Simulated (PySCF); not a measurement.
```xyz
9

O     0.7126   -1.6188   -1.4187
C     0.9246   -0.8132   -0.5609
C     0.1817    0.4717   -0.3800
Cl    0.7690    1.7015   -1.4543
C    -0.7968    0.7218    0.4859
O    -1.3315   -0.1623    1.3485
H     1.7460   -0.9539    0.1739
H    -1.2636    1.6931    0.5601
H    -0.9420   -1.0398    1.2453
```

Geometry: GFN2-xTB.

The calculation used BHandHLYP/pcSseg-1, SCF density, gas phase, non-relativistic (PySCF 2.14.0).

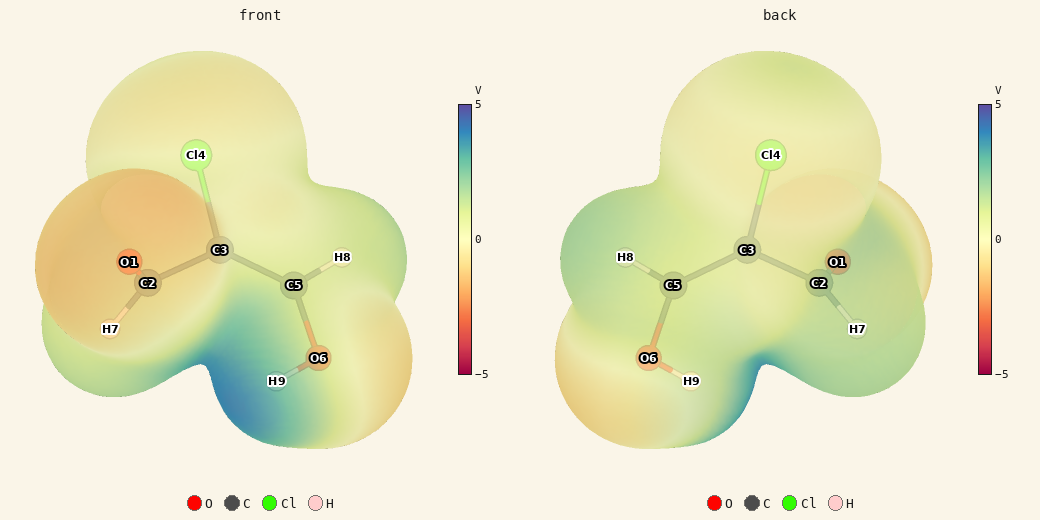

C₃H₃ClO₂ (SMILES O=C/C(Cl)=C\O). The electrostatic potential painted on the density surface at 0.004 e/bohr³, seen from the front and from behind; the colour scale runs from red (negative) to blue (positive).

Where is the surface potential most negative and most positive?

The most negative region (about −1.6 V) lies over O1, the most positive (about +4.0 V) over H9. Cl4 shows a σ-hole: about +1.1 V at the tip opposite its bond, against about −0.3 V on its flanks. O1 is a likely acceptor of a hydrogen bond.

How polar is the molecule by this calculation?

Its dipole moment is 2.36 D.

Run time: the BHandHLYP/pcSseg-1 NMR shielding run behind this (9 atoms in its input) took 7.4 s on one thread of Intel Xeon 6975P-C, with a peak memory of 0.64 GiB. The host was shared with other jobs.
